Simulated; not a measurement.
## What other settings do to the phonons of NbTe2 monolayer (1T)

Aim: a phonon run on NbTe2 monolayer (1T) at the usual settings, then tests of other inputs against it.

Main program and level: unnamed code; DFT PBEsol, scalar-relativistic, plane waves, PAW.

## (1) Set-up

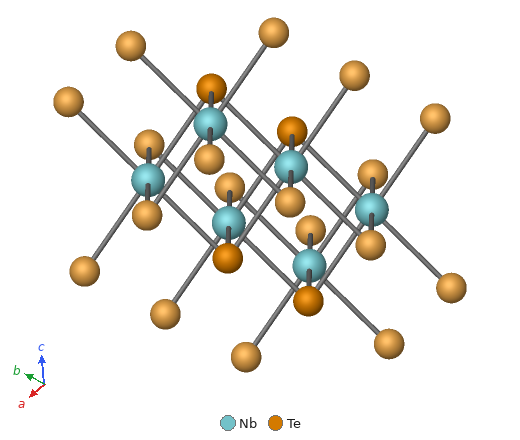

Start, viewed from a free direction; niobium teal, tellurium orange. 1×2×1 cells are drawn. Some periodic images of atoms are drawn too.

The cell holds 3 atoms: 1 Nb and 2 Te. Its edges and angles: a = 3.582 Å, b = 3.582 Å, c = 30.424 Å, α = 90.0°, β = 90.0°, γ = 120.0°. Vacuum lies along c.

## (2) Zone-centre response

The cell comes from relaxations at this level that are not shown. The zone centre comes first: it holds the modes that light can see, as far as symmetry allows. No field response is asked, since the mesh shows no gap.

Contents of input.yaml:

```yaml
crystal:
  lattice:
    - [3.5815075528, 0.0, 0.0]
    - [-1.7907537764, 3.1016765246, 0.0]
    - [0.0, 0.0, 30.424]
  atoms:
    - { symbol: Nb, position: [0.0, 0.0, 0.328687878] }
    - { symbol: Te, position: [0.3333333333, 0.6666666667, 0.3899027598] }
    - { symbol: Te, position: [0.6666666667, 0.3333333333, 0.2674729962] }
  periodic: [true, true, false]
kpoints:
  mp_grid: { grid: [18, 18, 1] }
hamiltonian:
  xc: pbesol
scf:
  occupations: { method: methfessel_paxton, width: 0.15 }
output:
  eigenvalues: true
phonons:
  method: dfpt
```

Run with:

```console
dft run input.yaml --threads 8 --pin off --max-ram 14336MiB --backend cpu --events-out ev --progress --plain --runs-dir out
```

Numbers of over 12 decimals in the logs are rounded to 6 here.

What it wrote:

```text
Warning: crystal.symmetry: narrowed to the stabiliser of the run's FFT grids — unitary ops 12 → 6. A phonons.method: dfpt run fills in the rows of the dynamical matrix that it does not solve by its symmetry operations, which is exact only for operations that map its FFT grids onto themselves: filled in by any other, the frequencies could depend on the order in which like atoms are typed, or, by more than the grids' own error, on where the crystal sits among the grids' points. Excluded: 6 operations. The run can therefore solve more perturbations, solve them on more k-points, or both, and cost more. [rest of the remark cut]
Engine: dft, aarch64-unknown-linux-gnu
Pseudopotentials: kind: paw
Pseudopotential: Nb, paw, valence charge 13, recommended cutoff 420 eV (normal), Nb.paw
Pseudopotential: Te, paw, valence charge 16, recommended cutoff 420 eV (normal), Te.paw
Functional definition: PBEsol
  exchange = pbesol_x
  correlation = pbesol_c
Crystal: 3 atoms, lattice volume = 337.970 Å³
Basis set: ecut = 420 eV, 6467 PW (Γ), exchange–correlation on 48×48×432 points (8 copies of the dense FFT grid, shifted against one another)
Bands: 27, of which v1, the nominal top of the filled ones, is band 23 counted from 1 (22 counted from 0)
Symmetry: 12 space group operations
k-points: 91 of 324 (irreducible under 2 space group operations, time reversal used)
Non-local potential: Nb, projectors of the file, l = 0: 3, l = 1: 2, l = 2: 2, l = 3: 1
Non-local potential: Te, projectors of the file, l = 0: 2, l = 1: 2, l = 2: 2, l = 3: 2
PAW form: soft (Blöchl's): semilocal exchange-correlation on the pseudo side does not see the compensation charge
PAW frozen core: Nb, regenerated for the run's functional, and the local potential with it (the file was generated under x = pbe(κ = 0.804, μ = 0.219515), c = pbe(β = 0.066725))
PAW frozen core: Te, regenerated for the run's functional, and the local potential with it (the file was generated under x = pbe(κ = 0.804, μ = 0.219515), c = pbe(β = 0.066725))
PAW one-centre angular grid: Nb, 590 points (default); XC on 64 Gauss nodes
PAW one-centre angular grid: Te, 590 points (default); XC on 64 Gauss nodes
Initial density: superposition of atomic densities (neutral atoms: chi_scale 0, normalization atom), corrected by the library's trained network
Initial wavefunctions: pseudopotential atomic-orbital guess
Functional: x = pbesol(κ = 0.804, μ = 0.123457), c = pbesol(β = 0.046)
SCF iter   1: F=—  HF=-18299.680140 eV  |F-HF|=—  |Δ(HF+E_count)|=         —  Δρ=1.92e-3  dr2=1.43e-2  ethr=1.77e-3  ⟨swp⟩=12.6  Hψ=17040  notcnv=0
preconditioner: auto → LDOS  [metal: Δε(μ)=0.061 eV  Ē_g=6.876 eV  σ=0.150 eV  W_gap=0.33  n_scr=18 (ndim 8)  ℏωp=8.3 eV  f_vac=0.742  D(μ)=2.37/eV (n_scr^D=10)  β→1.0]
SCF iter   2: F=—  HF=-18299.679622 eV  |F-HF|=—  |Δ(HF+E_count)|=   5.19e-4  S|Δr|=    0.00e0  Δρ=8.24e-4  dr2=3.44e-3  ethr=3.17e-5  ⟨swp⟩=3.0  Hψ=5941  notcnv=0
SCF iter   3: F=—  HF=-18299.679183 eV  |F-HF|=—  |Δ(HF+E_count)|=   4.38e-4  S|Δr|=    0.00e0  Δρ=2.07e-4  dr2=1.90e-4  ethr=7.65e-6  ⟨swp⟩=3.0  Hψ=5411  notcnv=0  defer=1
SCF iter   4: F=—  HF=-18299.679184 eV  |F-HF|=—  |Δ(HF+E_count)|=   8.38e-7  S|Δr|=    0.00e0  Δρ=8.84e-5  dr2=3.96e-5  ethr=4.23e-7  ⟨swp⟩=4.0  Hψ=5794  notcnv=0  defer=1
SCF iter   5: F=—  HF=-18299.679176 eV  |F-HF|=—  |Δ(HF+E_count)|=   7.81e-6  S|Δr|=    0.00e0  Δρ=1.92e-5  dr2=1.79e-6  ethr=8.80e-8  ⟨swp⟩=3.2  Hψ=5569  notcnv=0  defer=1
SCF iter   6: F=—  HF=-18299.679262 eV  |F-HF|=—  |Δ(HF+E_count)|=   8.53e-5  S|Δr|=    0.00e0  Δρ=5.50e-6  dr2=3.07e-7  ethr=3.98e-9  ⟨swp⟩=3.2  Hψ=5383  notcnv=0
SCF iter   7: F=—  HF=-18299.679262 eV  |F-HF|=—  |Δ(HF+E_count)|=   6.38e-9  S|Δr|=    0.00e0  Δρ=1.28e-6  dr2=6.85e-9  ethr=6.82e-10  ⟨swp⟩=3.2  Hψ=4723  notcnv=0
SCF iter   8: F=—  HF=-18299.679262 eV  |F-HF|=—  |Δ(HF+E_count)|=   4.99e-8  S|Δr|=    0.00e0  Δρ=2.28e-7  dr2=2.73e-10  ethr=1.52e-11  ⟨swp⟩=3.3  Hψ=5492  notcnv=0
SCF iter   9: F=—  HF=-18299.679262 eV  |F-HF|=—  |Δ(HF+E_count)|=   3.28e-9  S|Δr|=    0.00e0  Δρ=3.92e-8  dr2=1.04e-11  ethr=1.00e-12  ⟨swp⟩=3.2  Hψ=4922  notcnv=0
SCF iter  10: F=-18299.679262 eV  HF=-18299.679262 eV  |F-HF|=7.64e-11  |Δ(HF+E_count)|=  4.69e-10  S|Δr|=    0.00e0  Δρ=6.42e-9  dr2=7.12e-14  ethr=1.00e-12  ⟨swp⟩=14.5  Hψ=17922  notcnv=0
SCF 1 converged in 10 iterations: F = -18299.679262 eV  dr2 = 7.12e-14
  greatest PAW one-centre occupation: 0.998 electrons in one spin orbital (limit 2), on the Te atom at site 2 (counted from 0), in its partial waves of l = 2
DFPT response loops at Γ: preconditioner auto → none (partly filled bands, converged f_vac=0.741); β = 0.50; Broyden in place of MSR1
SCF converged after 10 iterations
Stability not checked: this state was not tested for a lower state beside it, because cold or Methfessel-Paxton smearing, or corrected tetrahedra, fill the levels in a way that the test cannot read (fill_not_monotonic; see scf.lower_state_search)
Free energy (F): -18299.679262 eV
Harris-Foulkes:  -18299.679262 eV  (|F-HF|=7.64e-11)
Internal energy: -18299.678552 eV  (E = F + TS)
E sigma→0 (E₀):  -18299.679084 eV
Entropy (-TS):   -0.000710 eV (-0.237 meV/atom)
Fermi energy:    -4.655978 eV
--- Per-component energies (eV) ---
  E_band       = -1317.341262
  E_kinetic    = 756.874034
  E_local      = -97154.922133  (includes V_loc(G=0)·N_el)
  E_nonlocal   = -493.506556
  E_hartree    = 48432.714683
  E_xc         = -421.471747
  E_vxc        = -421.164658  (∫ρ·V_xc dr)
  E_paw        = -12187.855805  (= ΣΔE_a)
  E_vpaw       = -870.050935  (= ΣTr[D̂ρ^β])
  E_aug_tail   = -0.000387  (compensation charges beyond the density's cutoff)
  E_ewald      = 42767.551019
  E_core_change = 0.938339  (= ΣΔE_core)
  E_smearing   = -0.000710  (= −TS)
  E_closure    = 0.000000  (closes the sum)
  Σ components = -18299.679262   (vs F -18299.679262, Δ=0.00e0)
--- Band table (eV; the first three rows and the last of 91) ---
  k-point 0: bands = [... 19 lower, -6.4842, -4.9745, -4.4221, -4.4221, -3.1941, -3.1941, -0.6120, -0.6120]
  k-point 1: bands = [... 19 lower, -6.3284, -4.9998, -4.5764, -4.5379, -3.2923, -3.1074, -0.9178, -0.6745]
  k-point 2: bands = [... 19 lower, -6.1710, -5.3008, -4.8191, -4.7847, -3.4289, -2.9492, -1.4836, -0.8125]
  k-point 90: bands = [... 19 lower, -7.5474, -7.4704, -6.7562, -4.0316, -3.6400, -2.4759, -2.3137, -0.6501]
--- Phonons (Γ-DFPT): 6 representative perturbations + reference, on 91 of 324 k-points (Σ response iterations 30) ---
  ASR residual: 1.255e-4 → 0.000e0 eV/Å²; symmetrization residual: 6.205e-5 eV/Å²
  The last average, over the group as it would stand without the narrowing to the FFT grids, took up to 1.588e-6 eV/Å² of the zone centre's force constants
  ASR residual per site (eV/Å²): 1.26e-4 5.77e-5 5.45e-5
  Γ frequencies (cm⁻¹): 0.00 0.00 0.00 104.91 104.91 155.47 166.67 166.67 281.43
  non-analytic LO–TO correction: not included (Born effective charges unavailable; polar crystals: no LO–TO splitting at Γ)
```

Elapsed: 75 s, on 8 threads of Arm Neoverse V2, shared host; peak memory 2.9 GiB; 9.4 min of CPU time.

This step gave:

```
gap on the k-mesh                                       : 0 eV
sum-rule residual before enforcement                    : 1.26e-4 eV/Å²
point group                                             : -3m
area per atom                                           : 3.703 Å²
highest optical mode at the zone centre (no LO-TO term) : 281.4 cm⁻¹
lowest optical zone-centre mode                         : 104.9 cm⁻¹
```

Patterns of degenerate modes are one choice out of their space. The modes at Γ (shares of kinetic energy by element, %):

| mode | frequency (cm⁻¹) | symmetry | Nb % | Te % |
| --- | --- | --- | --- | --- |
| 1 | 0.0 | acoustic | 27 | 73 |
| 2 | 0.0 | acoustic | 27 | 73 |
| 3 | 0.0 | acoustic | 27 | 73 |
| 4 | 104.9 | Eg | 0 | 100 |
| 5 | 104.9 | Eg | 0 | 100 |
| 6 | 155.5 | A1g | 0 | 100 |
| 7 | 166.7 | Eu | 73 | 27 |
| 8 | 166.7 | Eu | 73 | 27 |
| 9 | 281.4 | A2u | 73 | 27 |

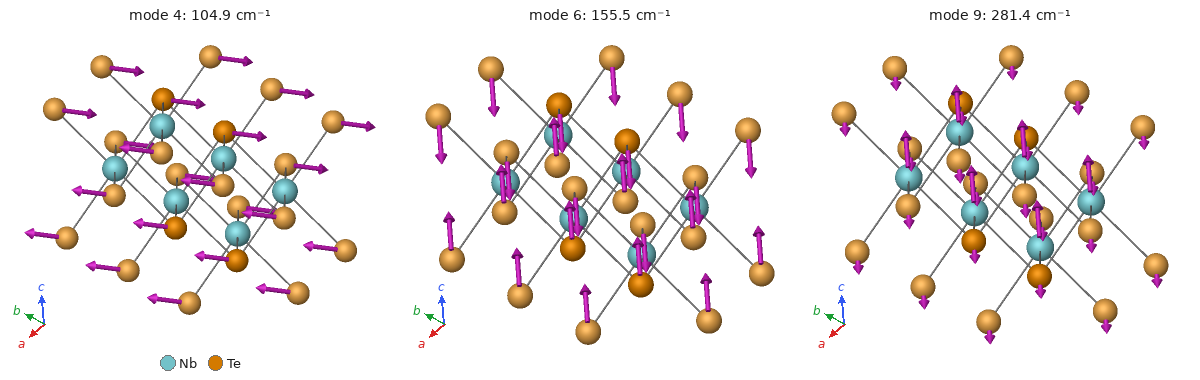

Displacement patterns of modes 4, 6 and 9 at Γ; arrows are exaggerated. 1×2×1 cells are drawn. Some periodic images of atoms are drawn too.

Before it was imposed, the acoustic sum rule was missed by 1.3e-4 eV/Å². Small misses are needed for a sound result but don't prove that mesh and cutoff are converged. The lowest optical mode is real, 105 cm⁻¹.

## (3) Response at finite wavevector

Stability and thermal properties need the whole zone. Linear response on a 6×6×1 q mesh gives force constants as far as a supercell of that size would.

input.yaml: that of step 2 with these lines changed.

```diff
@@ -20 +20,10 @@
   method: dfpt
+  qmesh: [6, 6, 1]
+  temperatures: { t_max: 1000, t_step: 50 }
+  qpath:
+    path:
+      - [0.0, 0.0, 0.0]
+      - [0.5, 0.0, 0.0]
+      - [0.33333333, 0.33333333, 0.0]
+      - [0.0, 0.0, 0.0]
+    npoints: 10
```

What it wrote:

```text
[...]
Crystal: 3 atoms, lattice volume = 337.970 Å³
Basis set: ecut = 420 eV, 6467 PW (Γ), exchange–correlation on 48×48×432 points (8 copies of the dense FFT grid, shifted against one another)
Bands: 27, of which v1, the nominal top of the filled ones, is band 23 counted from 1 (22 counted from 0)
Symmetry: 12 space group operations
k-points: 37 of 324 (irreducible under 6 space group operations, time reversal used)
[...]
SCF iter   1: F=—  HF=-18299.680261 eV  |F-HF|=—  |Δ(HF+E_count)|=         —  Δρ=1.92e-3  dr2=1.42e-2  ethr=1.77e-3  ⟨swp⟩=12.8  Hψ=6959  notcnv=0
[...]
SCF iter  10: F=-18299.679262 eV  HF=-18299.679262 eV  |F-HF|=8.73e-11  |Δ(HF+E_count)|=  4.66e-10  S|Δr|=    0.00e0  Δρ=8.82e-9  dr2=1.32e-13  ethr=1.00e-12  ⟨swp⟩=14.3  Hψ=7131  notcnv=0
SCF 1 converged in 10 iterations: F = -18299.679262 eV  dr2 = 1.32e-13
[...]
phonons: the bands overlap, so this run is a metal and interpolates without the dipole-dipole term. If the crystal is really an insulator or semiconductor, its LO-TO splitting is missing
NSCF: frozen V_eff on 37 k-points
[...]
DFPT response loops at q = (0, 0, 0) (fractional): preconditioner auto → none (partly filled bands, converged f_vac=0.741); β = 0.50; Broyden in place of MSR1
[...]
SCF converged after 10 iterations
[...]
Free energy (F): -18299.679262 eV
[...]
Internal energy: -18299.678552 eV  (E = F + TS)
E sigma→0 (E₀):  -18299.679084 eV
Entropy (-TS):   -0.000710 eV (-0.237 meV/atom)
Fermi energy:    -4.655978 eV
[...]
--- Band table (eV; the first three rows and the last of 37) ---
  k-point 0: bands = [... 19 lower, -6.4842, -4.9745, -4.4221, -4.4221, -3.1941, -3.1941, -0.6120, -0.6120]
  k-point 1: bands = [... 19 lower, -6.3284, -4.9998, -4.5764, -4.5379, -3.2923, -3.1074, -0.9178, -0.6745]
  k-point 2: bands = [... 19 lower, -6.1710, -5.3008, -4.8191, -4.7847, -3.4289, -2.9492, -1.4836, -0.8125]
  k-point 36: bands = [... 19 lower, -7.7377, -7.2128, -7.2128, -3.5709, -3.5709, -3.0737, -1.3345, -1.3345]
--- Phonons (Γ-DFPT): 6 representative perturbations + reference (Σ response iterations 27) ---
  ASR residual: 8.638e-5 → 0.000e0 eV/Å²; symmetrization residual: 5.814e-5 eV/Å²
[...]
ASR residual per site (eV/Å²): 8.64e-5 4.68e-5 5.80e-5
  Γ frequencies (cm⁻¹): 0.00 0.00 0.00 104.91 104.91 155.47 166.67 166.67 281.43
--- Phonons (arbitrary-q DFPT): 7 irreducible q on the 6×6×1 mesh ---
  q = [0.0000, 0.0000, 0.0000] (star 1, of the zone-centre solve; hermiticity 5.86e-6, symmetrization 3.62e-12, taken by the last average 2.83e-7): -0.00 0.00 0.00 104.91 104.91 155.47 166.67 166.67 281.43
  q = [0.0000, 0.1667, 0.0000] (star 6, 9 solved perturbations on 171 of 324 k-point pairs; hermiticity 6.47e-6, symmetrization 2.13e-7, taken by the last average 6.78e-7): -89.90 -17.12 23.43 100.36 107.03 120.04 133.62 169.58 263.28
[...]
q = [0.1667, 0.1667, 0.0000] (star 6, 6 solved perturbations in 1485 linear systems a pass and spin channel, the states on 324 of 324 k-point pairs; hermiticity 6.43e-6, symmetrization 2.48e-10, taken by the last average 5.74e-7): -62.97 11.64 53.30 118.75 120.37 131.55 134.04 186.63 241.41
[...]
sum rule: each row above includes the acoustic sum rule's correction from the zone centre's row sums; it moved no ω² by more than (0.50 cm⁻¹)²
  mesh force constants: q→R imaginary residual 1.77e-18; ASR residual 8.638e-5 → 0.000e0 eV/Å²; symmetrization residual 1.066e-14 eV/Å²
  interpolated dispersion: 31 rows × 9 modes
  density of states and harmonic sums: on the 24×24×1 q-mesh, interpolated from the force constants of a 6×6×1 supercell (no non-analytic term)
  largest difference from the sums on the solved wave vectors: F 4.76e-2 eV, S 5.97e-5 and C_V 1.30e-5 eV/K
  zero-point energy: 0.067317 eV/cell   skipped modes (ω ≤ 0): 48, of them read as no rigid motion or as one in doubt: 45 (7.188e-1 modes/cell left out, lowest -95.92 cm⁻¹)   left out of the sums: 8.04e-2 of the cell's modes: C_V's classical limit lies that fraction below 3 k_B per atom; for a crystal, a wire or a layer, F and S can be off by more, and a phonons.interpolated_qmesh denser along its periods is the remedy for the sampling
```

It took 17 min on 8 threads; peak memory 6 GiB; 2.2 h of CPU time.

Numbers from this step:

- sum-rule residual before enforcement: 8.64e-5 eV/Å²
- lowest frequency on the path: -96.36 cm⁻¹
- highest frequency on the path or at a solved wavevector: 281.4 cm⁻¹
- lowest mode on the q mesh (acoustic modes at Γ apart): -89.9 cm⁻¹

Frequencies (cm⁻¹) solved at each irreducible wavevector; negative means imaginary. Frequencies by wavevector, by row:

| q in reciprocal lattice units | star | mode 1 | mode 2 | mode 3 | mode 4 | mode 5 | mode 6 | mode 7 | mode 8 | mode 9 |
| --- | --- | --- | --- | --- | --- | --- | --- | --- | --- | --- |
| 0 0 0 | 1 | 0 | 0 | 0 | 104.9 | 104.9 | 155.5 | 166.7 | 166.7 | 281.4 |
| 0 0.1667 0 | 6 | -89.9 | -17.1 | 23.4 | 100.4 | 107 | 120 | 133.6 | 169.6 | 263.3 |
| 0 0.3333 0 | 6 | 25 | 63.5 | 64.9 | 109.7 | 132.3 | 134.6 | 142.4 | 185.1 | 236.8 |
| 0 -0.5 0 | 3 | 83 | 86.6 | 88.7 | 117.9 | 130.9 | 142.5 | 148.3 | 187.2 | 221.8 |
| 0.1667 0.1667 0 | 6 | -63 | 11.6 | 53.3 | 118.8 | 120.4 | 131.6 | 134 | 186.6 | 241.4 |
| 0.1667 0.3333 0 | 12 | 45.8 | 77.4 | 81 | 126.2 | 127.1 | 144.4 | 158.5 | 191.7 | 216.7 |
| 0.3333 0.3333 0 | 2 | 70.8 | 70.8 | 82.4 | 133.5 | 133.5 | 143.3 | 183 | 183 | 204.9 |

Symmetry leaves 7 wavevectors to solve. The lowest mode among them, the acoustic zeros apart, lies at q = (0, 0.167, 0) and is imaginary, 89.9i cm⁻¹, so the energy falls along it. Between them the interpolated path dips to 96i cm⁻¹.

## (4) Test: a smaller cell

The change under test: a smaller cell. A smaller cell should stiffen most modes. Against the base run the input also has a 2×2×1 q mesh and a cap on SCF iterations.

The program solves this slab on a cell height of its own, 30.9 Å, in place of the one typed.

input.yaml: that of step 3 with these lines changed.

```diff
@@ -2,5 +2,5 @@
   lattice:
-    - [3.5815075528, 0.0, 0.0]
-    - [-1.7907537764, 3.1016765246, 0.0]
-    - [0.0, 0.0, 30.424]
+    - [3.4024321752, 0.0, 0.0]
+    - [-1.7012160876, 2.9465926983, 0.0]
+    - [0.0, 0.0, 28.9028]
   atoms:
@@ -16,2 +16,3 @@
   occupations: { method: methfessel_paxton, width: 0.15 }
+  max_iter: 100
 output:
@@ -20,3 +21,3 @@
   method: dfpt
-  qmesh: [6, 6, 1]
+  qmesh: [2, 2, 1]
   temperatures: { t_max: 1000, t_step: 50 }
```

What it wrote:

```text
Warning: crystal.periodic: the lattice vector that does not repeat stood 0.000° off the slab's normal, 28.903 Å along it as the deck builds it. The run solves the slab on a vector along the normal, 30.877 Å long, with every atom where it was (on the deck's vector they left 25.36 Å outside them, and the widest stretch free of ions among them is 1.77 Å). A fractional position that the run reports is one of the run's ce [...]
[...]
crystal.periodic: the lattice vector that does not repeat stood 0.000° off the slab's normal, 28.903 Å along it as the deck builds it. The run solves the slab on a vector along the normal, 30.877 Å long, with every atom where it was (on the deck's vector they left 25.36 Å outside them, and the widest stretch free of ions among them is 1.77 Å). A fractional position that the run reports is one of the run's cell, which [...]
[...]
Crystal: 3 atoms, lattice volume = 309.561 Å³
Basis set: ecut = 420 eV, 6055 PW (Γ), exchange–correlation on 48×48×432 points (8 copies of the dense FFT grid, shifted against one another)
Bands: 27, of which v1, the nominal top of the filled ones, is band 23 counted from 1 (22 counted from 0)
Symmetry: 12 space group operations
k-points: 37 of 324 (irreducible under 6 space group operations, time reversal used)
[...]
SCF iter   1: F=—  HF=-18299.107925 eV  |F-HF|=—  |Δ(HF+E_count)|=         —  Δρ=2.11e-3  dr2=2.03e-2  ethr=1.77e-3  ⟨swp⟩=13.9  Hψ=7180  notcnv=0
[...]
SCF iter   9: F=-18299.106895 eV  HF=-18299.106895 eV  |F-HF|=3.71e-10  |Δ(HF+E_count)|=   2.26e-9  S|Δr|=    0.00e0  Δρ=3.51e-8  dr2=1.96e-12  ethr=1.00e-12  ⟨swp⟩=16.8  Hψ=8315  notcnv=0
SCF 1 converged in 9 iterations: F = -18299.106895 eV  dr2 = 1.96e-12
[...]
SCF converged after 9 iterations
[...]
Free energy (F): -18299.106895 eV
[...]
Internal energy: -18299.109697 eV  (E = F + TS)
E sigma→0 (E₀):  -18299.107596 eV
Entropy (-TS):   0.002802 eV (0.934 meV/atom)
Fermi energy:    -4.655900 eV
[...]
--- Band table (eV; the first three rows and the last of 37) ---
  k-point 0: bands = [... 19 lower, -6.7257, -5.1723, -4.4223, -4.4223, -2.5781, -2.5781, -0.5174, -0.4681]
  k-point 1: bands = [... 19 lower, -6.5101, -5.1777, -4.5798, -4.5404, -2.7229, -2.4931, -0.4540, -0.4171]
  k-point 2: bands = [... 19 lower, -6.3222, -5.3350, -4.9204, -4.8031, -2.9707, -2.3349, -0.7481, -0.2877]
  k-point 36: bands = [... 19 lower, -8.0733, -7.3482, -7.3482, -3.4543, -3.4543, -2.7470, -0.6443, -0.6443]
[...]
ASR residual: 8.851e-5 → 0.000e0 eV/Å²; symmetrization residual: 1.117e-5 eV/Å²
[...]
ASR residual per site (eV/Å²): 8.85e-5 6.98e-6 1.17e-5
  Γ frequencies (cm⁻¹): 0.00 0.00 0.00 132.03 132.03 190.64 226.09 226.09 356.09
--- Phonons (arbitrary-q DFPT): 2 irreducible q on the 2×2×1 mesh ---
[...]
interpolated dispersion: 31 rows × 9 modes
[...]
zero-point energy: 0.091435 eV/cell   skipped modes (ω ≤ 0): 3   left out of the sums: 6.89e-4 of the cell's modes: C_V's classical limit lies that fraction below 3 k_B per atom; for a crystal, a wire or a layer, F and S can be off by more, and a phonons.interpolated_qmesh denser along its periods is the remedy for the sampling
```

The job ended after 2.3 min (8 threads; peak memory 2.4 GiB).

The run finished. A setting was moved off its sound value on purpose, so it serves as a test and not as the result.

The fault put into the input: a cell 5 % too short on each side.

(Continued in part 2 of 2.)

[Logs are printed without paths, hosts, clocks, repeated set-up lines and the standing remarks that a program may print on its own settings, such as how far it seeks lower states.]

[Hosts, paths, dates, database ids (printed as entryN), source tags and the programs' standing remarks are cut or masked in the printed files.]
